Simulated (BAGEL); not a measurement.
# HF/pcseg-1 (density fitting with svp-jkfit) run of HF (hydrogen fluoride)

Aim: the vertical singlet–triplet gap of HF (hydrogen fluoride) at HF/pcseg-1 (density fitting with svp-jkfit), from 2 runs. 

The calculation is run with BAGEL 1.2.2.

3 further runs of the same task are left out: 3 set aside as unsound or not needed.

### Step 1. Starting point

The species is HF (2 atoms), meant as a singlet with charge 0. As SMILES, `F`. Geometry: relaxed at PBE0-D4/def2-TZVP.

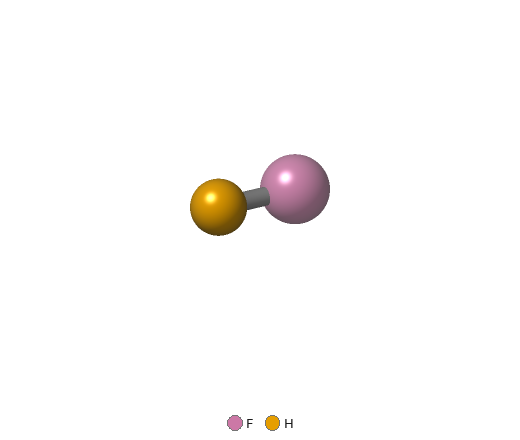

The structure, seen from a chosen angle (fluorine pink, hydrogen amber).

### Step 2. The energy at HF/pcseg-1 (density fitting with svp-jkfit)

The input, input.json:

```json
{ "bagel": [

{
  "title": "molecule",
  "basis": "pcseg-1.json",
  "df_basis": "svp-jkfit",
  "geometry": [
    { "atom": "F", "xyz": [ -0.73699319,  0.27325440, -0.37114221 ] },
    { "atom": "H", "xyz": [  0.73699319, -0.27325440,  0.37114221 ] }
  ]
},
{ "title": "hf" },
{ "title": "print", "file": "orbitals.molden", "orbitals": true }

]}
```

The basis set pcseg-1 is read from a file made from the Basis Set Exchange's data (not shown).

Launch:

```sh
$ BAGEL_NUM_THREADS=1 BAGEL input.json > input.out
```

What it wrote:

```text
* using 1 threads per process

  ===============================================================
  ===============================================================

  *** Geometry ***

  { "atom" : "F", "xyz" : [     -0.736993,      0.273254,     -0.371142 ] },
  { "atom" : "H", "xyz" : [      0.736993,     -0.273254,      0.371142 ] },

  Number of auxiliary basis functions:       95

  Since a DF basis is specified, we compute 2- and 3-index integrals:
    o Being stored without compression. Storage requirement is 0.000 GB

  Number of basis functions:       19
  Number of electrons      :       10

    * METHOD: MOLECULE                             0.01

  *** RHF ***

  === Nuclear Repulsion ===
     5.1769523041

      * DIIS with orbital gradients will be used.

  === RHF iteration (pcseg-1.json) ===
      0        -99.88456167          0.06327067           0.00
      1        -99.95337418          0.03645958           0.00
      2        -99.98810962          0.00266380           0.00
      3        -99.98834790          0.00046080           0.00
      4        -99.98835792          0.00008352           0.00
      5        -99.98835834          0.00001263           0.00
      6        -99.98835835          0.00000161           0.00
      7        -99.98835835          0.00000012           0.00
      8        -99.98835835          0.00000004           0.00
      9        -99.98835835          0.00000001           0.00
    * SCF iteration converged.

    * Permanent dipole moment:
           (   -0.669648,     0.248285,    -0.337228) a.u.

    * METHOD: HF                                   0.03

    * METHOD: PRINT                                0.00

  ===============================================================
```

Wall time 0.46 s (1 thread of Intel Xeon 6975P-C (Granite Rapids), shared host); peak memory 0.15 GiB.

### Step 3. The triplet at the same level

The input, input.json:

```json
{ "bagel" : [

{
  "title" : "molecule",
  "basis" : "pcseg-1.json",
  "df_basis" : "svp-jkfit",
  "angstrom" : false,
  "geometry" : [
    { "atom" : "F", "xyz" : [ -0.73699319,  0.27325440, -0.37114221 ] },
    { "atom" : "H", "xyz" : [  0.73699319, -0.27325440,  0.37114221 ] }
  ]
},
{ "title" : "uhf", "nopen" : 2 },
{ "title" : "print", "file" : "orbitals.molden", "orbitals" : true }

]}
```

The basis set pcseg-1 is read from a file made from the Basis Set Exchange's data (not shown).

Launch:

```sh
$ BAGEL_NUM_THREADS=1 BAGEL input.json > input.out
```

What it wrote:

```text
* using 1 threads per process

  ===============================================================
  ===============================================================

  *** Geometry ***

  { "atom" : "F", "xyz" : [     -0.736993,      0.273254,     -0.371142 ] },
  { "atom" : "H", "xyz" : [      0.736993,     -0.273254,      0.371142 ] },

  Number of auxiliary basis functions:       95

  Since a DF basis is specified, we compute 2- and 3-index integrals:
    o Being stored without compression. Storage requirement is 0.000 GB

  Number of basis functions:       19
  Number of electrons      :       10

    * METHOD: MOLECULE                             0.01

  *** Open-shell HF ***

  === Nuclear Repulsion ===
     5.1769523041

      * DIIS with orbital gradients will be used.

  === UHF iteration (pcseg-1.json) ===
      0        -99.64400894          0.02012011           0.00
      1        -99.65373941          0.00488011           0.00
      2        -99.65447099          0.00164735           0.00
      3        -99.65457274          0.00037433           0.00
      4        -99.65458058          0.00016284           0.00
      5        -99.65458222          0.00002297           0.00
      6        -99.65458232          0.00000710           0.00
      7        -99.65458233          0.00000116           0.00
      8        -99.65458233          0.00000021           0.00
      9        -99.65458233          0.00000008           0.00
     10        -99.65458233          0.00000002           0.00
     11        -99.65458233          0.00000000           0.00
    * SCF iteration converged.

    * S^2 (UHF) is 2.0035

    * Permanent dipole moment:
           (    0.731029,    -0.271043,     0.368139) a.u.

    * METHOD: UHF                                  0.04

    * METHOD: PRINT                                0.00

  ===============================================================
```

Wall time 0.55 s (1 thread of Intel Xeon 6975P-C (Granite Rapids), shared host); peak memory 0.15 GiB.

### Step 4. What came out

At HF/pcseg-1 (density fitting with svp-jkfit):

| quantity | value |
| --- | --- |
| singlet: total energy | -99.98836 Eh |
| singlet: dipole moment | 2.01 D |
| singlet: HOMO energy | -17.53 eV |
| singlet: LUMO energy | 4.23 eV |
| singlet: HOMO–LUMO gap | 21.76 eV |
| triplet: total energy | -99.65458 Eh |
| triplet: dipole moment | 2.19 D |
| triplet: ⟨S²⟩ | 2.003 |
| vertical energy of the triplet above the singlet | 9.083 eV |

In words: At this shape the triplet lies 9.08 eV (876 kJ/mol) above the singlet.
